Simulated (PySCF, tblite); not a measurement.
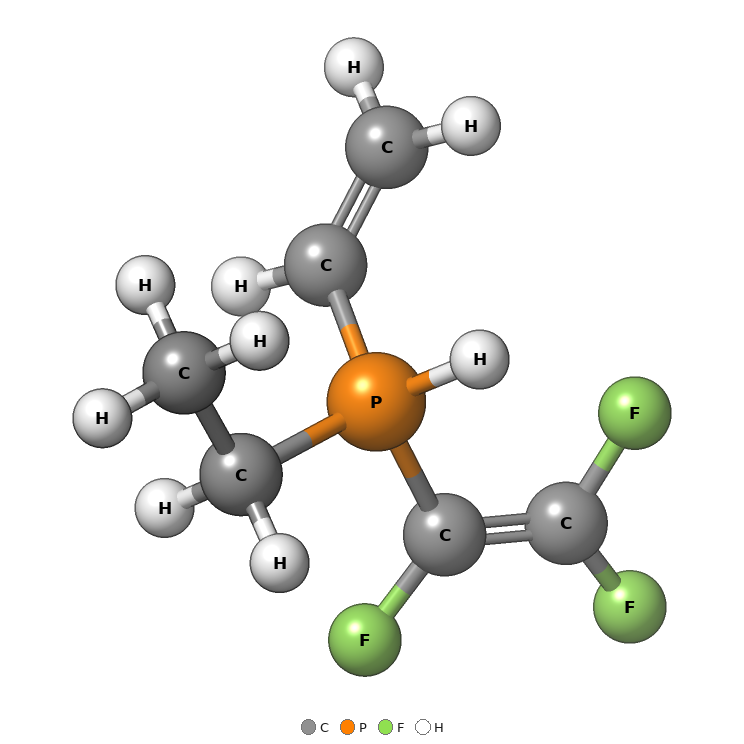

A ball-and-stick model of a molecule. Multiple sticks mark multiple bonds (one Kekulé form).

Charge +1, singlet. The computed structure is the end point of a GFN2-xTB optimisation. A GFN2-xTB frequency run at this geometry shows a minimum.

What does the picture show?

The species is C6H9F3P(+). SMILES: `C=C[P@@H+](CC)C(F)=C(F)F`. It has no ring. Among its groups: alkene, C–F bond. The point group is C1. Coordination: 4 C trigonal planar; 1 P tetrahedral; 2 C tetrahedral.

More results for the same structure follow; atom numbers are the same in all pictures, views and colours differ.

**Shape**

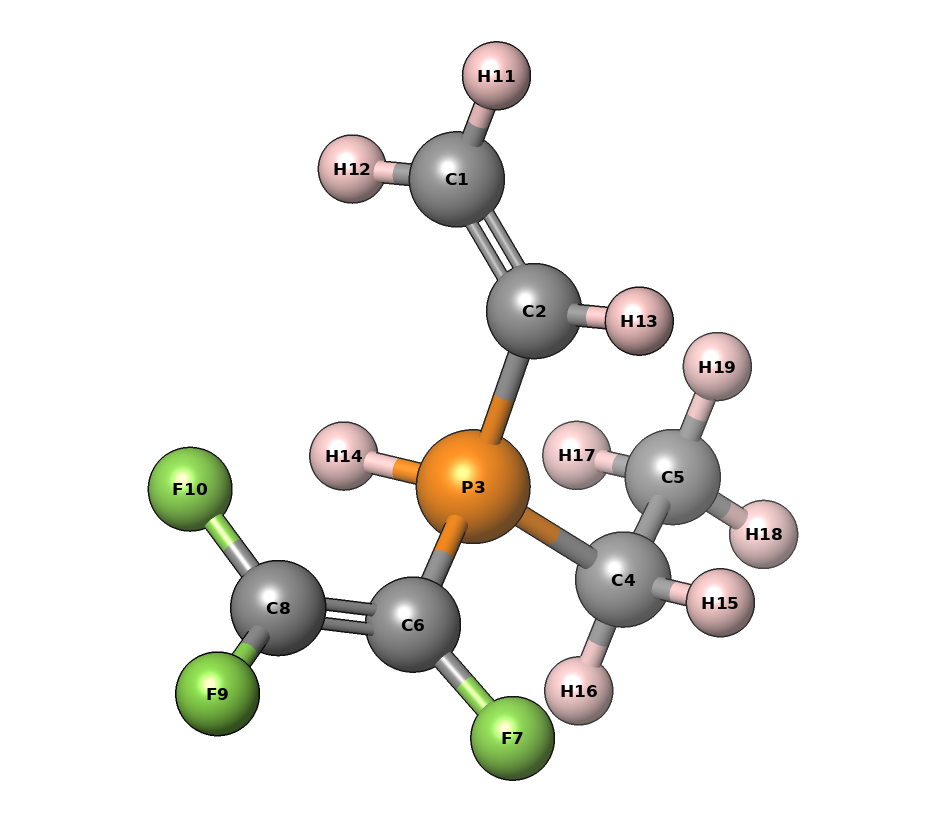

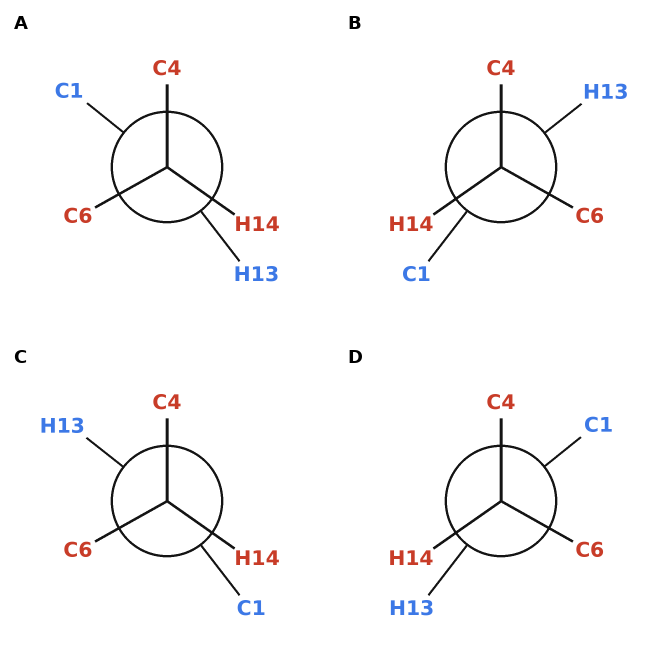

Atoms fade into the background with distance from the viewer. Bonds that would overlap in a projection are set slightly apart. A GFN2-xTB frequency run at this geometry shows a minimum.

> Which Newman projection shows the view along P3–C2, with P3 in front?

C. The torsion angle C4–P3–C2–C1 is 129°, anticlinal.

**Electronic properties**

A GFN2-xTB frequency run at this geometry shows a minimum. Method: PBE0/pcSseg-1, gas phase (PySCF 2.14.0).

> What is the HOMO energy (Kohn–Sham orbital)?

−12.23 eV.

> Give the HOMO–LUMO gap at this level.

6.37 eV.

**NMR shielding**

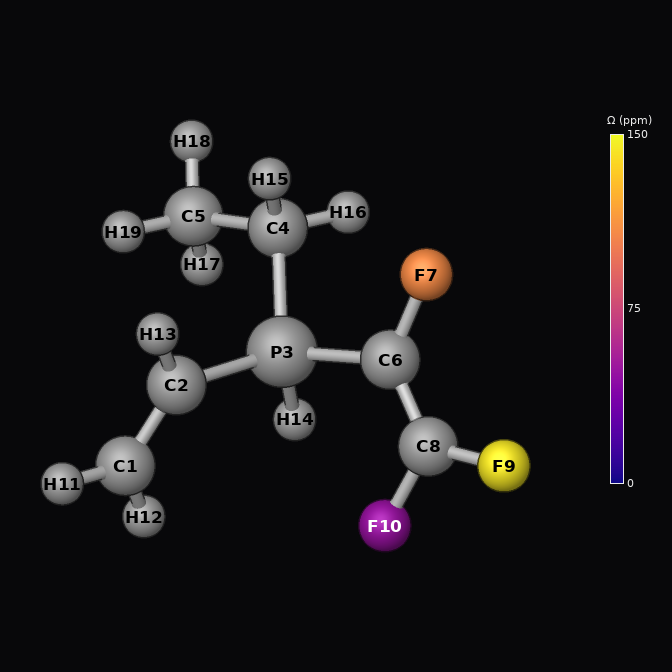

The F atoms are coloured by the span of their shielding tensor. A GFN2-xTB frequency run at this geometry shows a minimum. Method: GIAO PBE0/pcSseg-1 NMR shielding, non-relativistic, gas phase (PySCF 2.14.0). Principal shieldings σ11 ≤ σ22 ≤ σ33, span Ω = σ33 − σ11, skew κ = 3(σiso − σ22)/Ω.

> Which F atom has the most anisotropic shielding?

F9, with a span of 144 ppm.

Give the shielding tensors of the F atoms.

```csv
atom,σ11,σ22,σ33,σiso,Ω,κ
F7,314.4,402.8,422.3,379.9,107.9,−0.64
F9,148.0,245.0,291.7,228.2,143.7,−0.35
F10,241.6,248.1,290.1,259.9,48.5,0.73
```

Shieldings and span in ppm.

**Bond orders**

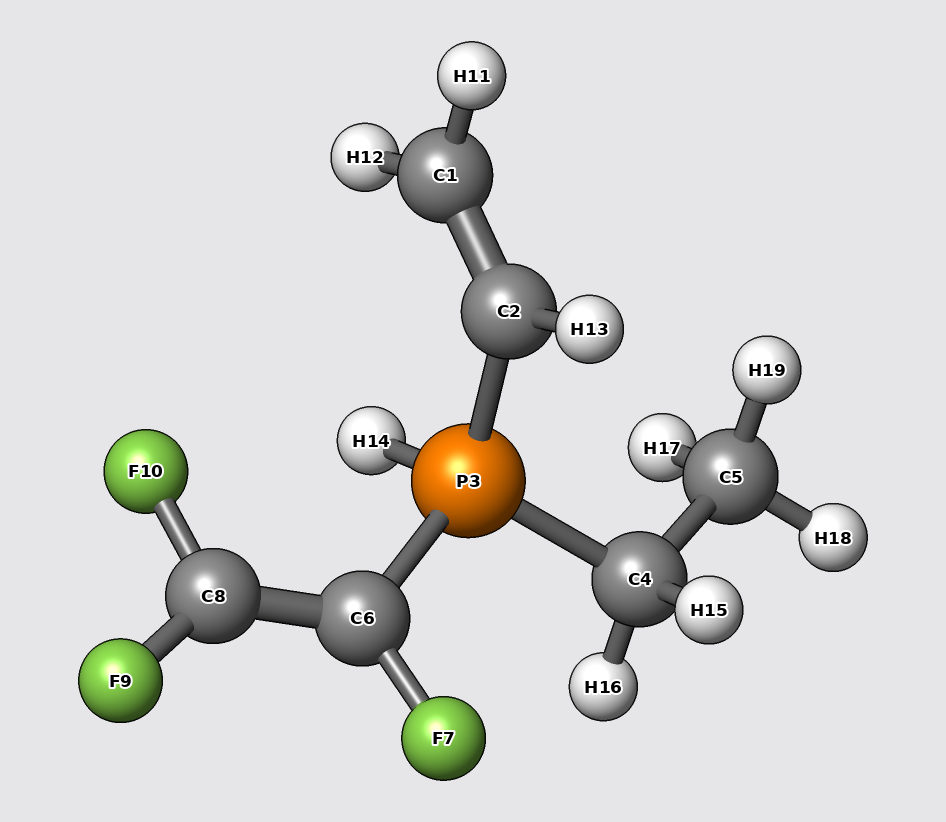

The thickness of each stick grows with its Mayer bond order. A GFN2-xTB frequency run at this geometry shows a minimum. Computed with PBE0/pcSseg-1 (PySCF 2.14.0).

> Which bond between heavy atoms has the highest Mayer bond order?

C1–C2, 1.90, at a length of 1.327 Å.

List the Mayer bond orders of C1–C2, C2–P3, P3–C4, P3–C6, C4–C5, C6–F7, C6–C8, C8–F9, C8–F10 (bonds between heavy atoms, one of each equivalent set).

```csv
bond,Mayer order,length (Å)
C1–C2,1.90,1.327
C2–P3,1.00,1.791
P3–C4,1.02,1.811
P3–C6,0.93,1.814
C4–C5,1.03,1.527
C6–F7,0.96,1.333
C6–C8,1.65,1.335
C8–F9,1.10,1.294
C8–F10,1.01,1.323
```

**Charges**

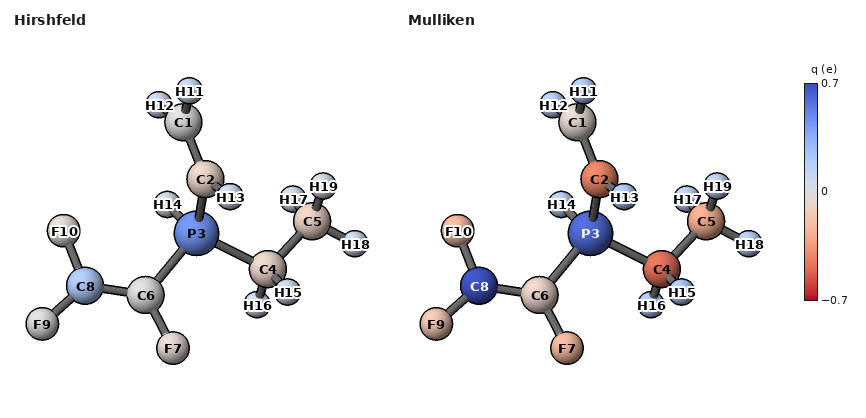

Atomic charges of one calculation by 2 schemes, on one colour scale. A GFN2-xTB frequency run at this geometry shows a minimum. Method: PBE0/pcSseg-1 (PySCF 2.14.0).

> Which scheme gives the most polar picture (largest mean size of the charges)?

The Mulliken charges are the largest in size here.

> On which atom do the schemes disagree most?

On C8 (from 0.20 to 0.67 e).

List the charges (e), one line for each set of equivalent atoms.

```json
{"atom": "C1", "Hirshfeld": "0.00", "Mulliken": "−0.04"}
{"atom": "C2", "Hirshfeld": "−0.08", "Mulliken": "−0.41"}
{"atom": "P3", "Hirshfeld": "0.45", "Mulliken": "0.59"}
{"atom": "C4", "Hirshfeld": "−0.07", "Mulliken": "−0.47"}
{"atom": "C5", "Hirshfeld": "−0.10", "Mulliken": "−0.27"}
{"atom": "C6", "Hirshfeld": "−0.01", "Mulliken": "−0.08"}
{"atom": "F7", "Hirshfeld": "−0.04", "Mulliken": "−0.22"}
{"atom": "C8", "Hirshfeld": "0.20", "Mulliken": "0.67"}
{"atom": "F9", "Hirshfeld": "0.00", "Mulliken": "−0.16"}
{"atom": "F10", "Hirshfeld": "−0.03", "Mulliken": "−0.22"}
{"atom": "H11", "Hirshfeld": "0.10", "Mulliken": "0.19"}
{"atom": "H12", "Hirshfeld": "0.08", "Mulliken": "0.16"}
{"atom": "H13", "Hirshfeld": "0.08", "Mulliken": "0.20"}
{"atom": "H14", "Hirshfeld": "0.06", "Mulliken": "0.16"}
{"atom": "H15", "Hirshfeld": "0.08", "Mulliken": "0.21"}
{"atom": "H16", "Hirshfeld": "0.08", "Mulliken": "0.21"}
{"atom": "H17", "Hirshfeld": "0.06", "Mulliken": "0.15"}
{"atom": "H18", "Hirshfeld": "0.08", "Mulliken": "0.18"}
{"atom": "H19", "Hirshfeld": "0.05", "Mulliken": "0.15"}
```

Mulliken values depend strongly on the basis set and can even reverse the polarity of a bond. The geometry is semi-empirical. Around P such bond lengths and angles can be off by a tenth of an ångström or more and by several degrees, and values that hang on the shape move with them.

Cost: one of the runs behind this, the PBE0/pcSseg-1 NMR shielding run (19 atoms in its input), needed 2.1 min (wall time) on one thread (processor not recorded).
